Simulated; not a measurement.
# Dy2BiP3: one candidate of a structure search, part 3 of 4

The task: take a trial cell of Dy2BiP3 to zero force and stress.

DFT PBE, scalar-relativistic, plane waves, PAW; 4f electrons in the core of a trivalent norm-conserving potential.

### 4 Relaxation on the finer mesh

The end of the coarse run is made exact in the group found at a tolerance of 0.06 Å and reduced to its primitive cell.

Input file input.yaml:

```yaml
crystal:
  lattice:
    - [6.25263643, 0.0, 0.0]
    - [-3.126318215, 5.414941989, 0.0]
    - [0.0, 0.0, 4.1398030645]
  atoms:
    - { symbol: Dy, position: [0.3333333333, 0.6666666667, 0.0] }
    - { symbol: Dy, position: [0.6666666667, 0.3333333333, 0.0] }
    - { symbol: Bi, position: [0.0, 0.0, 0.0] }
    - { symbol: P, position: [0.5, 0.0, 0.5] }
    - { symbol: P, position: [0.5, 0.5, 0.5] }
    - { symbol: P, position: [0.0, 0.5, 0.5] }
basis:
  ecutwfc: 630
kpoints:
  mp_grid: { grid: [6, 6, 10] }
hamiltonian:
  xc: pbe
  pseudopotentials:
    kind: paw
    paw: { Dy: "pseudopotentials/pbe/nc/lanthanide_3plus/Dy.nc.paw" }
scf:
  occupations: { method: gaussian, width: 0.1 }
output:
  forces: true
  stress: true
  eigenvalues: true
  write_density: true
  write_potential: true
  elf: true
  volumetric_format: npy
relax:
  adjacent_minimum: "off"
  f_tol: 0.01
  max_steps: 80
  cell: { stress_tol: 0.05 }
```

The run is started by

```console
$ dft run input.yaml --threads 1 --pin off --max-ram 2560MiB --backend cpu --events-out ev --progress --plain --runs-dir out
```

Log:

```text
Warning: RAYON_NUM_THREADS=1 ignored (pool sized by the plan → 1); use --threads N
Dy: read from a norm-conserving record beside PAW files; such a site has no one-centre terms, and under a hybrid no exact exchange with its core (scaled_semilocal), whatever hamiltonian.pseudopotentials.frozen_core_exchange says
Engine: dft, x86_64-unknown-linux-gnu
Pseudopotentials: kind: paw
Pseudopotential: Dy, nc, valence charge 11, recommended cutoff 625.861884 eV (normal), <dir>
Pseudopotential: Bi, paw, valence charge 15, recommended cutoff 420 eV (normal), Bi.paw
Pseudopotential: P, paw, valence charge 5, recommended cutoff 420 eV (normal), P.paw
Functional definition: PBE
  parameter kappa = 0.804
  parameter beta = 0.06672455060314922
  exchange = pbe_x(kappa = kappa, mu = beta*pi^2/3)
  correlation = pbe_c(beta = beta)
Crystal: 6 atoms, lattice volume = 140.164 Å³
Basis set: ecut = 630 eV, 5039 PW (Γ), exchange–correlation on 108×108×72 points (8 copies of the dense FFT grid, shifted against one another)
Bands: 32, of which v1, the nominal top of the filled ones, is band 26 counted from 1 (25 counted from 0)
Symmetry: 24 space group operations
Space group: P6/mmm (ITA 191), of the structure as read, at distance tolerance 5.2e-5 Å
k-points: 42 of 360
Non-local potential: Dy, projectors of the file, l = 0: 2, l = 1: 2, l = 2: 2, l = 3: 1
Non-local potential: Bi, projectors of the file, l = 0: 2, l = 1: 2, l = 2: 2, l = 3: 2
Non-local potential: P, projectors of the file, l = 0: 2, l = 1: 2, l = 2: 2
PAW form: soft (Blöchl's): semilocal exchange-correlation on the pseudo side does not see the compensation charge
PAW one-centre angular grid: Bi, 590 points (default); XC on 64 Gauss nodes
PAW one-centre angular grid: P, 110 points (default); XC on 64 Gauss nodes
Initial density: superposition of atomic densities (chi_scale 0.1, normalization cell, long waves kept (reshape's long-wave potential 0.00 eV rms))
Initial wavefunctions: pseudopotential atomic-orbital guess
Functional: x = pbe(κ = 0.804, μ = 0.2195149727645171), c = pbe(β = 0.06672455060314922)
SCF iter   1: F=—  HF=-17033.093481 eV  |F-HF|=—  |Δ(HF+E_count)|=         —  Δρ=4.67e-2  dr2=1.41e1  ethr=3.10e-3  ⟨swp⟩=8.2  Hψ=7242  notcnv=0
preconditioner: auto → Kerker (q_TF=auto, 2.313 Å⁻¹)  [metal: Δε(μ)=0.026 eV  Ē_g=6.620 eV  σ=0.100 eV  W_gap=0.14  n_scr=26 (ndim 8)  ℏωp=16.0 eV  f_vac=0.000  D(μ)=2.69/eV (n_scr^D=8)]
SCF iter   2: F=—  HF=-17030.791524 eV  |F-HF|=—  |Δ(HF+E_count)|=    2.30e0  Δρ=2.87e-2  dr2=5.47e0  ethr=3.10e-3  ⟨swp⟩=4.0  Hψ=2687  notcnv=0  defer=37
SCF iter   3: F=—  HF=-17029.526576 eV  |F-HF|=—  |Δ(HF+E_count)|=    1.26e0  Δρ=5.34e-3  dr2=6.57e-2  ethr=3.10e-3  ⟨swp⟩=5.5  Hψ=3915  notcnv=0  defer=44
SCF iter   4: F=—  HF=-17029.516500 eV  |F-HF|=—  |Δ(HF+E_count)|=   1.01e-2  Δρ=2.02e-3  dr2=2.63e-2  ethr=1.26e-4  ⟨swp⟩=3.2  Hψ=2739  notcnv=0  defer=45
SCF iter   5: F=—  HF=-17029.511256 eV  |F-HF|=—  |Δ(HF+E_count)|=   5.24e-3  Δρ=7.74e-4  dr2=1.89e-3  ethr=5.07e-5  ⟨swp⟩=2.6  Hψ=2146  notcnv=0  defer=45
SCF iter   6: F=—  HF=-17029.511133 eV  |F-HF|=—  |Δ(HF+E_count)|=   1.23e-4  Δρ=2.46e-4  dr2=1.63e-4  ethr=3.63e-6  ⟨swp⟩=2.6  Hψ=2322  notcnv=0  defer=45
SCF iter   7: F=—  HF=-17029.511137 eV  |F-HF|=—  |Δ(HF+E_count)|=   4.10e-6  Δρ=5.73e-5  dr2=4.50e-6  ethr=3.13e-7  ⟨swp⟩=2.3  Hψ=2297  notcnv=0  defer=45
SCF iter   8: F=—  HF=-17029.511137 eV  |F-HF|=—  |Δ(HF+E_count)|=   5.01e-7  Δρ=1.46e-5  dr2=3.58e-7  ethr=8.65e-9  ⟨swp⟩=3.1  Hψ=2808  notcnv=0  defer=44
SCF iter   9: F=-17029.511137 eV  HF=-17029.511137 eV  |F-HF|=6.51e-9  |Δ(HF+E_count)|=   7.75e-8  Δρ=3.40e-6  dr2=1.78e-8  ethr=1.92e-10  ⟨swp⟩=24.0  Hψ=15014  notcnv=0
SCF 1 converged in 9 iterations: F = -17029.511137 eV  dr2 = 1.78e-8
relax step   1: F+E_penalty+E_count = -17029.51113680 eV  Δ(F+E_penalty+E_count) = +0.000e0 eV  max|allowed force component| = 6.252e-18 eV/Å  Δτ_max = 0.0000 Å  P = +0.565 GPa  Ω = 140.164 Å³  (9 SCF iters, dr2 threshold 1.00e-7 eV, accepted)
Crystal: 6 atoms, lattice volume = 141.530 Å³
Basis set: ecut = 630 eV, 5063 PW (Γ), exchange–correlation on 108×108×72 points (8 copies of the dense FFT grid, shifted against one another)
Initial density: handed on by an earlier stage of this run
Initial wavefunctions: those handed on with the density
iter 1 solved again at ethr=3.25e-5 eV; its pass at ethr=3.10e-3 eV (dr2=1.69e-2 eV) is discarded
SCF iter   1: F=—  HF=-17029.519852 eV  |F-HF|=—  |Δ(HF+E_count)|=         —  Δρ=1.65e-3  dr2=1.66e-2  ethr=3.25e-5  ⟨swp⟩=2.3  Hψ=9354  notcnv=0
preconditioner: auto → Kerker (q_TF=auto, 2.309 Å⁻¹)  [metal: Δε(μ)=0.044 eV  Ē_g=6.602 eV  σ=0.100 eV  W_gap=0.24  n_scr=26 (ndim 8)  ℏωp=15.9 eV  f_vac=0.000  D(μ)=2.52/eV (n_scr^D=8)]
SCF iter   2: F=—  HF=-17029.517280 eV  |F-HF|=—  |Δ(HF+E_count)|=   2.57e-3  Δρ=9.86e-4  dr2=6.10e-3  ethr=3.20e-5  ⟨swp⟩=1.5  Hψ=1471  notcnv=0
SCF iter   3: F=—  HF=-17029.515855 eV  |F-HF|=—  |Δ(HF+E_count)|=   1.42e-3  Δρ=1.86e-4  dr2=5.87e-5  ethr=1.17e-5  ⟨swp⟩=2.5  Hψ=2039  notcnv=0
SCF iter   4: F=—  HF=-17029.515874 eV  |F-HF|=—  |Δ(HF+E_count)|=   1.83e-5  Δρ=7.94e-5  dr2=1.30e-5  ethr=1.13e-7  ⟨swp⟩=3.2  Hψ=2961  notcnv=0
SCF iter   5: F=—  HF=-17029.515874 eV  |F-HF|=—  |Δ(HF+E_count)|=   1.18e-7  Δρ=2.28e-5  dr2=8.54e-7  ethr=2.50e-8  ⟨swp⟩=2.9  Hψ=2858  notcnv=0
SCF iter   6: F=-17029.515874 eV  HF=-17029.515874 eV  |F-HF|=1.62e-8  |Δ(HF+E_count)|=   8.29e-8  Δρ=8.00e-6  dr2=1.23e-7  ethr=1.15e-9  ⟨swp⟩=19.3  Hψ=14004  notcnv=0
SCF 2 converged in 6 iterations: F = -17029.515874 eV  dr2 = 1.23e-7
relax step   2: F+E_penalty+E_count = -17029.51587355 eV  Δ(F+E_penalty+E_count) = -4.737e-3 eV  max|allowed force component| = 1.556e-17 eV/Å  Δτ_max = 0.0000 Å  P = -0.542 GPa  Ω = 141.530 Å³  energy of the carried Pulay correction = -4.614e-4 eV  (6 SCF iters, dr2 threshold 6.00e-7 eV, accepted)
Crystal: 6 atoms, lattice volume = 140.432 Å³
iter 1 solved again at ethr=2.23e-6 eV; its pass at ethr=3.10e-3 eV (dr2=1.16e-3 eV) is discarded
SCF iter   1: F=—  HF=-17029.518886 eV  |F-HF|=—  |Δ(HF+E_count)|=         —  Δρ=5.06e-4  dr2=1.36e-3  ethr=2.23e-6  ⟨swp⟩=3.9  Hψ=9104  notcnv=0
preconditioner: auto → Kerker (q_TF=auto, 2.312 Å⁻¹)  [metal: Δε(μ)=0.031 eV  Ē_g=6.622 eV  σ=0.100 eV  W_gap=0.17  n_scr=26 (ndim 8)  ℏωp=16.0 eV  f_vac=0.000  D(μ)=2.45/eV (n_scr^D=8)]
SCF iter   2: F=—  HF=-17029.518643 eV  |F-HF|=—  |Δ(HF+E_count)|=   2.42e-4  Δρ=3.17e-4  dr2=5.63e-4  ethr=2.23e-6  ⟨swp⟩=1.6  Hψ=1475  notcnv=0
SCF iter   3: F=—  HF=-17029.518500 eV  |F-HF|=—  |Δ(HF+E_count)|=   1.43e-4  Δρ=6.34e-5  dr2=9.70e-6  ethr=1.08e-6  ⟨swp⟩=2.9  Hψ=2071  notcnv=0
SCF iter   4: F=—  HF=-17029.518500 eV  |F-HF|=—  |Δ(HF+E_count)|=   3.40e-7  Δρ=2.56e-5  dr2=2.67e-6  ethr=1.86e-8  ⟨swp⟩=3.1  Hψ=2569  notcnv=0
SCF iter   5: F=-17029.518500 eV  HF=-17029.518500 eV  |F-HF|=1.68e-8  |Δ(HF+E_count)|=   2.89e-7  Δρ=7.32e-6  dr2=1.80e-7  ethr=1.15e-9  ⟨swp⟩=16.8  Hψ=14776  notcnv=0
SCF 3 converged in 5 iterations: F = -17029.518500 eV  dr2 = 1.80e-7
relax step   3: F+E_penalty+E_count = -17029.51849974 eV  Δ(F+E_penalty+E_count) = -2.626e-3 eV  max|allowed force component| = 9.204e-18 eV/Å  Δτ_max = 0.0000 Å  P = -0.102 GPa  Ω = 140.432 Å³  energy of the carried Pulay correction = -1.281e-4 eV  (5 SCF iters, dr2 threshold 6.00e-7 eV, accepted)
Crystal: 6 atoms, lattice volume = 140.014 Å³
Basis set: ecut = 630 eV, 5057 PW (Γ), exchange–correlation on 108×108×72 points (8 copies of the dense FFT grid, shifted against one another)
iter 1 solved again at ethr=3.41e-7 eV; its pass at ethr=3.10e-3 eV (dr2=1.77e-4 eV) is discarded
SCF iter   1: F=—  HF=-17029.518922 eV  |F-HF|=—  |Δ(HF+E_count)|=         —  Δρ=2.69e-4  dr2=2.08e-4  ethr=3.41e-7  ⟨swp⟩=4.1  Hψ=9231  notcnv=0
preconditioner: auto → Kerker (q_TF=auto, 2.313 Å⁻¹)  [metal: Δε(μ)=0.024 eV  Ē_g=6.631 eV  σ=0.100 eV  W_gap=0.14  n_scr=26 (ndim 8)  ℏωp=16.0 eV  f_vac=0.000  D(μ)=2.45/eV (n_scr^D=8)]
SCF iter   2: F=—  HF=-17029.518883 eV  |F-HF|=—  |Δ(HF+E_count)|=   3.87e-5  Δρ=1.63e-4  dr2=8.34e-5  ethr=3.41e-7  ⟨swp⟩=1.4  Hψ=1370  notcnv=0
SCF iter   3: F=—  HF=-17029.518864 eV  |F-HF|=—  |Δ(HF+E_count)|=   1.97e-5  Δρ=3.32e-5  dr2=2.74e-6  ethr=1.60e-7  ⟨swp⟩=2.8  Hψ=2069  notcnv=0
SCF iter   4: F=—  HF=-17029.518862 eV  |F-HF|=—  |Δ(HF+E_count)|=   1.84e-6  Δρ=1.28e-5  dr2=7.18e-7  ethr=5.27e-9  ⟨swp⟩=3.1  Hψ=2672  notcnv=0
SCF iter   5: F=-17029.518862 eV  HF=-17029.518862 eV  |F-HF|=5.25e-9  |Δ(HF+E_count)|=   1.22e-7  Δρ=4.14e-6  dr2=4.29e-8  ethr=8.30e-11  ⟨swp⟩=15.4  Hψ=14033  notcnv=0
SCF 4 converged in 5 iterations: F = -17029.518862 eV  dr2 = 4.29e-8
relax step   4: F+E_penalty+E_count = -17029.51886178 eV  Δ(F+E_penalty+E_count) = -3.620e-4 eV  max|allowed force component| = 9.734e-18 eV/Å  Δτ_max = 0.0000 Å  P = +0.010 GPa  Ω = 140.014 Å³  energy of the carried Pulay correction = -5.597e-6 eV  (5 SCF iters, dr2 threshold 4.32e-8 eV, accepted)
Initial wavefunctions: pseudopotential atomic-orbital guess (no wavefunctions were taken with the density)
iter 1 solved again at ethr=4.48e-8 eV; its pass at ethr=3.10e-3 eV (dr2=2.33e-5 eV) is discarded
SCF iter   1: F=—  HF=-17029.518861 eV  |F-HF|=—  |Δ(HF+E_count)|=         —  Δρ=9.72e-5  dr2=3.55e-7  ethr=4.48e-8  ⟨swp⟩=7.0  Hψ=13427  notcnv=0
preconditioner: auto → Kerker (q_TF=auto, 2.313 Å⁻¹)  [metal: Δε(μ)=0.026 eV  Ē_g=6.632 eV  σ=0.100 eV  W_gap=0.15  n_scr=26 (ndim 8)  ℏωp=16.0 eV  f_vac=0.000  D(μ)=2.46/eV (n_scr^D=8)]
SCF iter   2: F=—  HF=-17029.518964 eV  |F-HF|=—  |Δ(HF+E_count)|=   1.03e-4  Δρ=4.93e-5  dr2=9.89e-8  ethr=6.82e-10  ⟨swp⟩=3.0  Hψ=2844  notcnv=0
SCF iter   3: F=—  HF=-17029.519003 eV  |F-HF|=—  |Δ(HF+E_count)|=   3.95e-5  Δρ=1.16e-6  dr2=3.98e-9  ethr=1.90e-10  ⟨swp⟩=2.1  Hψ=2424  notcnv=0
SCF iter   4: F=—  HF=-17029.519003 eV  |F-HF|=—  |Δ(HF+E_count)|=  2.55e-11  Δρ=7.10e-7  dr2=1.36e-9  ethr=7.65e-12  ⟨swp⟩=2.4  Hψ=2346  notcnv=0
SCF iter   5: F=-17029.519003 eV  HF=-17029.519003 eV  |F-HF|=3.64e-12  |Δ(HF+E_count)|=   3.06e-9  Δρ=1.30e-7  dr2=3.15e-11  ethr=1.00e-12  ⟨swp⟩=11.9  Hψ=10940  notcnv=0
SCF 5 converged in 5 iterations: F = -17029.519003 eV  dr2 = 3.15e-11
relax step   5: F+E_penalty+E_count = -17029.51900326 eV  Δ(F+E_penalty+E_count) = -1.415e-4 eV  max|allowed force component| = 9.637e-18 eV/Å  Δτ_max = 0.0000 Å  P = +0.012 GPa  Ω = 140.014 Å³  stress off target by 4.06e-2 GPa  SCF on the basis re-selected at this cell (its energy is not comparable with the rows above)  (5 SCF iters)
basis re-selected at this cell: Δ(F+E_penalty+E_count) = -1.415e-4 eV, ΔP = +0.002 GPa vs the last step (what re-selecting the basis moved, of the pressure what is left beyond the Pulay correction that the steps carried, after the strain that the cell walked since its last selection, with what the two solves' SCF thresholds leave and, on support functions, any second-order correction that the steps lacked; it is no measure of the basis error at this ecutwfc). This SCF's stress stands 4.06e-2 GPa from its target on what of the cell is left free (relax.cell.stress_tol is 5.00e-2 GPa) and its largest allowed force component is 9.64e-18 eV/Å (relax.f_tol is 1.00e-2 eV/Å): within both
SCF converged after 5 iterations
Free energy (F): -17029.519003 eV
Harris-Foulkes:  -17029.519003 eV  (|F-HF|=3.64e-12)
Internal energy: -17029.506704 eV  (E = F + TS)
E sigma→0 (E₀):  -17029.512853 eV
Entropy (-TS):   -0.012300 eV (-2.050 meV/atom)
Fermi energy:    10.141747 eV
--- Per-component energies (eV) ---
  E_band       = -290.449278
  E_kinetic    = 1088.629520
  E_local      = -2797.189180  (includes V_loc(G=0)·N_el)
  E_nonlocal   = 709.174461
  E_hartree    = 873.739918
  E_xc         = -932.086859
  E_vxc        = -729.543918  (∫ρ·V_xc dr)
  E_paw        = -12371.331893  (= ΣΔE_a)
  E_vpaw       = -308.999840  (= ΣTr[D̂ρ^β])
  E_aug_tail   = -0.000072  (compensation charges beyond the density's cutoff)
  E_ewald      = -3600.442598
  E_smearing   = -0.012300  (= −TS)
  E_closure    = 0.000000  (closes the sum)
  Σ components = -17029.519003   (vs F -17029.519003, Δ=0.00e0)
--- Forces (eV/Å), atoms counted from 1 ---
  atom   1  Dy     0.00000000     0.00000000     0.00000000
  atom   2  Dy     0.00000000    -0.00000000     0.00000000
  atom   3  Bi    -0.00000000     0.00000000     0.00000000
  atom   4  P      0.00000000    -0.00000000     0.00000000
  atom   5  P     -0.00000000     0.00000000     0.00000000
  atom   6  P      0.00000000     0.00000000     0.00000000
  max |Σ_I F_I| component: 1.16e-18 eV/Å
--- Stress (GPa, compression-positive) ---
       -0.002080       0.000000       0.000000
       -0.000000      -0.002080       0.000000
        0.000000       0.000000       0.040595
  P = ⅓ Tr σ = 0.0121 GPa (0.121 kbar)
--- Band table (eV; the first three rows and the last of 42) ---
  k-point 0: bands = ["-36.8631", "-36.8363", "-12.9500", "-12.9500", "-12.7730", "-12.7297", "-12.6857", "-12.6788", "-12.6788", "-12.6434", "-12.6434", "-12.5790", "-12.5790", "-2.0259", "0.1156", "1.2192", "1.2192", "4.2634", "5.8321", "5.8321", "7.4387", "7.4387", "8.2037", "9.8826", "10.3923", "10.3923", "11.5026", "12.0239", "12.2198", "12.2198", "12.2202", "12.2202"]
  k-point 1: bands = ["-36.8629", "-36.8360", "-12.9474", "-12.9474", "-12.7902", "-12.7279", "-12.6972", "-12.6793", "-12.6793", "-12.6422", "-12.6422", "-12.5788", "-12.5788", "-1.9317", "0.1280", "1.1716", "1.1716", "4.3993", "5.8780", "5.8780", "7.4754", "7.4754", "7.8196", "9.9514", "9.9514", "10.1209", "11.5294", "11.5578", "12.3777", "12.3777", "12.5665", "12.5665"]
  k-point 2: bands = ["-36.8622", "-36.8355", "-12.9407", "-12.9407", "-12.8346", "-12.7273", "-12.7231", "-12.6807", "-12.6807", "-12.6392", "-12.6392", "-12.5783", "-12.5783", "-1.6651", "0.1444", "1.0507", "1.0507", "4.7825", "6.0073", "6.0073", "7.1103", "7.5700", "7.5700", "9.2584", "9.2584", "10.1271", "11.1737", "11.6021", "12.1883", "12.1883", "12.8206", "12.8206"]
  k-point 41: bands = ["-36.8472", "-36.8472", "-12.9407", "-12.8790", "-12.8790", "-12.7747", "-12.7747", "-12.6880", "-12.6813", "-12.6813", "-12.6009", "-12.6008", "-12.6008", "-0.1650", "0.0961", "0.0961", "0.5919", "5.8970", "5.8970", "6.6824", "6.9916", "6.9916", "7.7818", "8.8453", "9.6734", "9.6734", "10.0081", "10.0081", "10.9988", "12.2205", "12.5129", "12.5129"]
--- Relaxed structure (4 steps of the walk, 4 accepted, 1 SCFs on fresh bases) ---
  F+E_penalty+E_count = -17029.51900326 eV   max|allowed force component| = 9.637e-18 eV/Å   (the final SCF, on the basis selected at the relaxed cell)
  cell:  # Å, volume = 140.0141 Å³
    - [6.201541231484669, 0.0, 0.0]
    - [-3.1007706157423347, 5.3706922490823565, 0.0]
    - [0.0, 0.0, 4.203798164098499]
  atoms:
    - { symbol: Dy, position: [0.3333333333333333, 0.6666666666666667, 0.0] }
    - { symbol: Dy, position: [0.6666666666666667, 0.33333333333333326, 0.0] }
    - { symbol: Bi, position: [7.920133848276548e-35, -2.3587806519451586e-35, 0.0] }
    - { symbol: P, position: [0.5, -4.211226190121985e-35, 0.5] }
    - { symbol: P, position: [0.5, 0.5, 0.5] }
    - { symbol: P, position: [0.0, 0.5, 0.5] }
```

It took 4.8 min on 1 thread of Intel Xeon at 2.50GHz (Skylake/Cascade Lake), shared host; peak memory 0.63 GiB.

Relaxation path:

| step | energy from step 1 (eV/cell) | largest force component (eV/Å) | pressure (GPa) | volume (Å³) |
| --- | --- | --- | --- | --- |
| 1 | 0.0000 | 0.0000 | 0.57 | 140.16 |
| 2 | -0.0047 | 0.0000 | -0.54 | 141.53 |
| 3 | -0.0074 | 0.0000 | -0.10 | 140.43 |
| 4 | -0.0077 | 0.0000 | 0.01 | 140.01 |
| 5 | -0.0079 | 0.0000 | 0.01 | 140.01 |

Step 1 is the start. Step 5 repeats the geometry before it on a plane-wave basis chosen anew for that cell, so its energy need not be comparable with the rows above.

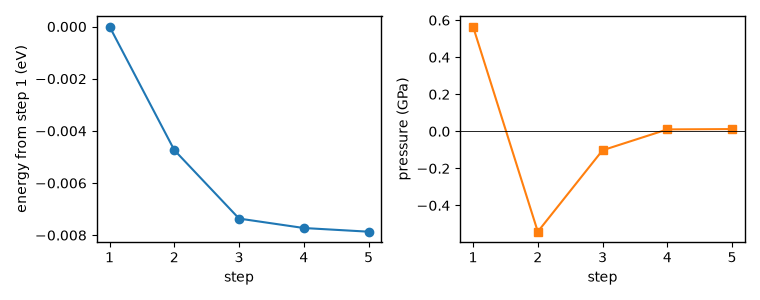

Energy and pressure along the relaxation.

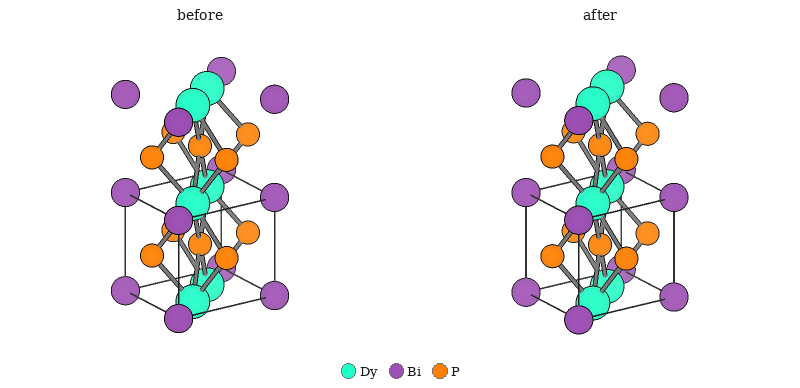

Before and after, at one scale. The change is too small to see at this scale.

|  | before | after | change |
| --- | --- | --- | --- |
| a (Å) | 6.253 | 6.202 | -0.8 % |
| b (Å) | 6.253 | 6.202 | -0.8 % |
| c (Å) | 4.140 | 4.204 | +1.5 % |
| volume (Å³/atom) | 23.36 | 23.34 | -0.1 % |
| shortest distance (Å) | 2.746 | 2.761 | +0.5 % |
| space group (0.01 Å) | P6/mmm | P6/mmm | same |

The run keeps the 24 symmetry operations of the start, so it could not have lowered the symmetry.

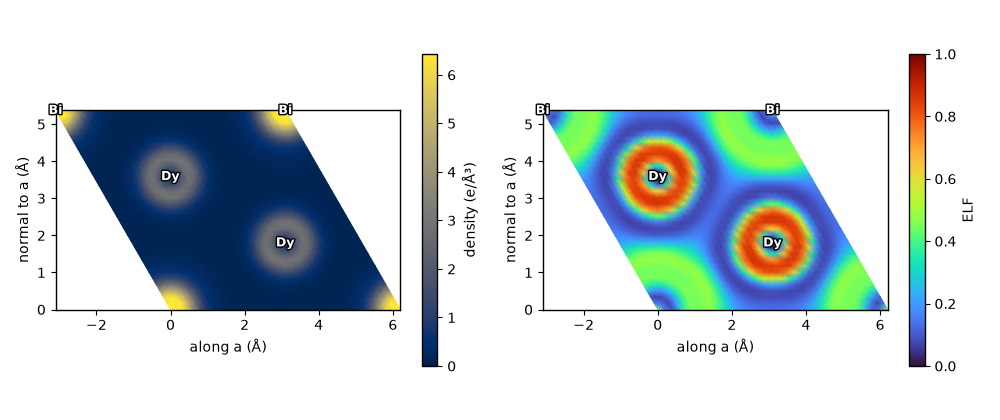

Density (left) and ELF (right) in a lattice plane of the grid's cell (edges 6.20 and 6.20 Å, at 0.000 of the third edge), which holds Dy and Bi. Only atoms in the plane are labelled; the density scale stops at 6.43 e/Å³. Both are smooth fields of the valence electrons: close to the nuclei they are not physical.

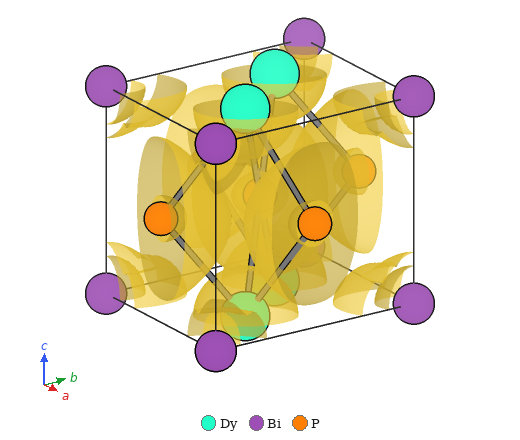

Surface of ELF = 0.42, drawn in one cell.

Maxima of ELF outside the ion cores: 0.90 beside P, off the lines to its neighbours, 1.0 Å from P; 0.48 beside Bi, off the lines to its neighbours, 1.4 Å from Bi.

(Part 3 of 4 ends here.)
